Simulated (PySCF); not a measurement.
# C2H8FNSi (SMILES NCC[SiH2]F): what the fields show

```yaml
atoms:
  - { symbol: N, position_ang: [-1.6362, 0.7065, -0.4673] }
  - { symbol: C, position_ang: [-1.1240, -0.5933, -0.0874] }
  - { symbol: C, position_ang: [0.1977, -0.5779, 0.7050] }
  - { symbol: Si, position_ang: [1.6605, 0.2124, -0.2121] }
  - { symbol: F, position_ang: [1.4263, 1.8121, -0.2585] }
  - { symbol: H, position_ang: [-0.9852, 1.1809, -1.0838] }
  - { symbol: H, position_ang: [-1.7535, 1.2904, 0.3543] }
  - { symbol: H, position_ang: [-0.9950, -1.1788, -1.0022] }
  - { symbol: H, position_ang: [-1.8978, -1.0823, 0.5141] }
  - { symbol: H, position_ang: [0.0284, -0.0482, 1.6473] }
  - { symbol: H, position_ang: [0.4481, -1.6058, 0.9717] }
  - { symbol: H, position_ang: [1.7162, -0.1744, -1.6149] }
  - { symbol: H, position_ang: [2.9101, 0.0590, 0.5162] }
```

Geometry: GFN2-xTB.

Method: PBE0/pcSseg-1, SCF density, gas phase, non-relativistic in PySCF.

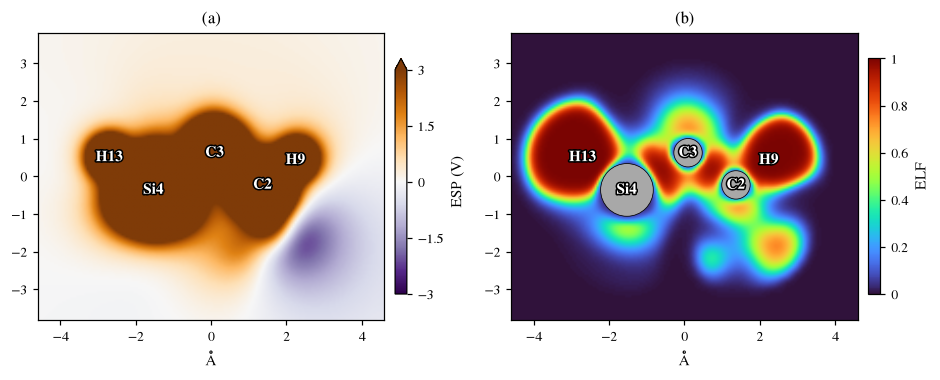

Figure 1. (a) electrostatic potential; (b) electron localisation function on the plane of atoms C3, Si4 and H13. Grey discs cover the atomic cores in the ELF map.

**What does the map show?**

- Atoms in the plane: C, Si and H.
- C–C (1.54 Å): the ELF peaks at about 0.95 between the atoms: localised, covalent bonding.
- C–Si (1.90 Å): the ELF peaks at about 0.95 between the atoms: a covalent bond.
- C–H (1.10 Å): the ELF climbs to about 1 towards the hydrogen, as it does in any bond to H; a covalent bond by its length.
- Si–H (1.45 Å): the ELF climbs to about 1 towards the hydrogen.
- In this plane, outside the dense part of the molecule, the potential is most negative (−2.1 V) near N1, which lies off the plane.

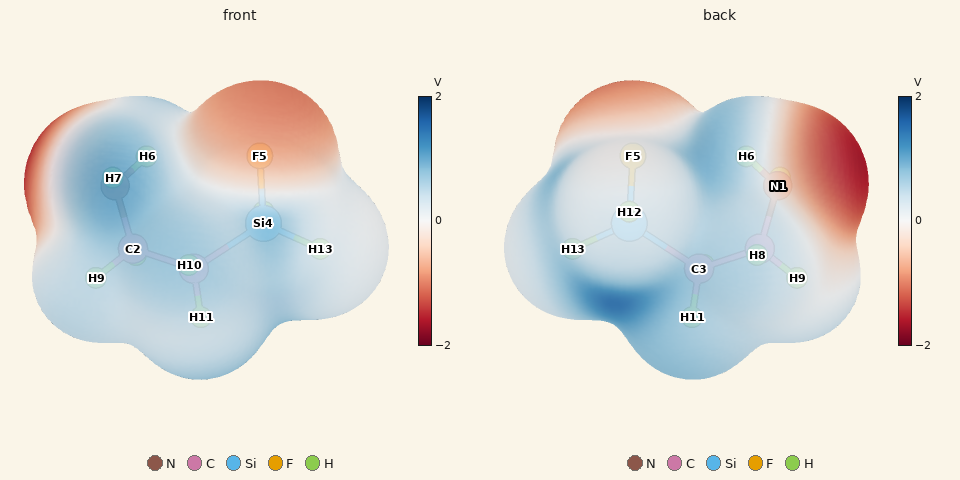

Figure 2. The molecular electrostatic potential painted on the density surface at 0.001 e/bohr³, seen from the front and from behind; the colour scale runs from red (negative) to blue (positive).

**Which sites attract a positive test charge, and which a negative one?**

A positive charge is drawn to the negative regions and a negative charge to the positive ones. The most negative region (about −1.6 V) lies over N1, the most positive (about +1.4 V) over Si4. N1 is a likely acceptor of a hydrogen bond.

The PBE0/pcSseg-1 NMR shielding run behind this (13 atoms in its input) needed 14 s of wall time on one thread of Arm Neoverse V2, with a peak memory of 0.62 GiB. The host was shared with other jobs.
